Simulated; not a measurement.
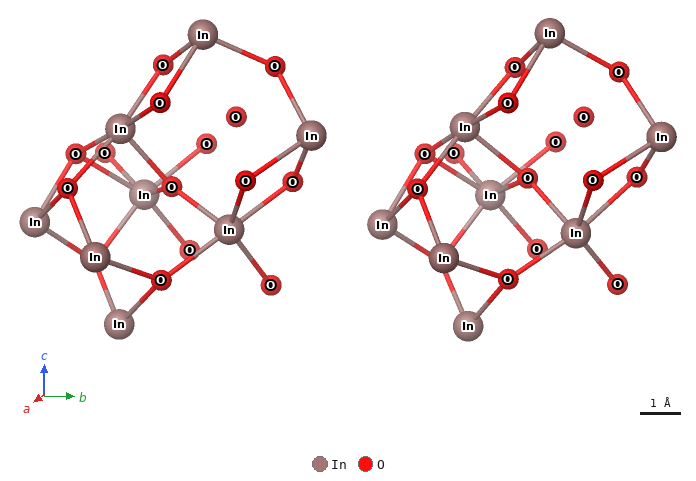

Two geometries of a defect cell of composition In$_{31}$O$_{49}$ (cell charge −2), drawn at one scale. One is the start of a relaxation, the other its converged end. Style: ball-and-stick. Shown: the atoms within 4.2 Å of the atom that moves most (axes of the cell of the calculation (origin shifted)), slightly off an axis.

Level of theory: DFT, PBEsol, PAW, plane waves. Set-up: plane-wave cutoff 420 eV; k-point mesh 1 × 1 × 1; mesh shifted by (0.25, 0.25, 0.25); collinear spin; atoms relaxed in a fixed cell; force threshold 0.03 eV/Å; at most 80 steps.

**Which geometry has the lower energy?**

The left one is the relaxed one. The atom that moves furthest is an O atom (0.29 Å along [2 −3 −3]). By element the largest moves are O 0.29 Å, In 0.10 Å. The lattice vectors keep their values. Some distances before and after: In–O 2.260 → 2.144 Å, In–O 2.212 → 2.114 Å, In–O 2.106 → 2.190 Å, In–O 2.222 → 2.145 Å. Bond angles that change, for instance: O–In–O 79.5° → 90.1°, O–In–O 100.4° → 92.7°, In–O–In 124.1° → 129.3°. The energy falls by 1.801 eV per cell of the calculation in 4 geometry steps. Largest force component: 2.4 eV/Å at the start, 0.02 eV/Å at the end.

Limits of the set-up: the cell is charged, on a uniform background, and energies carry no finite-size correction.

The PBEsol relaxation behind this (80 atoms in its input) took 10 s (wall time) on one NVIDIA GB300 GPU, with 8 threads of Arm Neoverse V2. Launch command: `dft run in.yaml --threads 8 --pin off --max-ram 118750MiB --runs-dir r --events-out ev --progress --plain --backend cuda --devices 0,`. The host was shared, and the program was a development build.
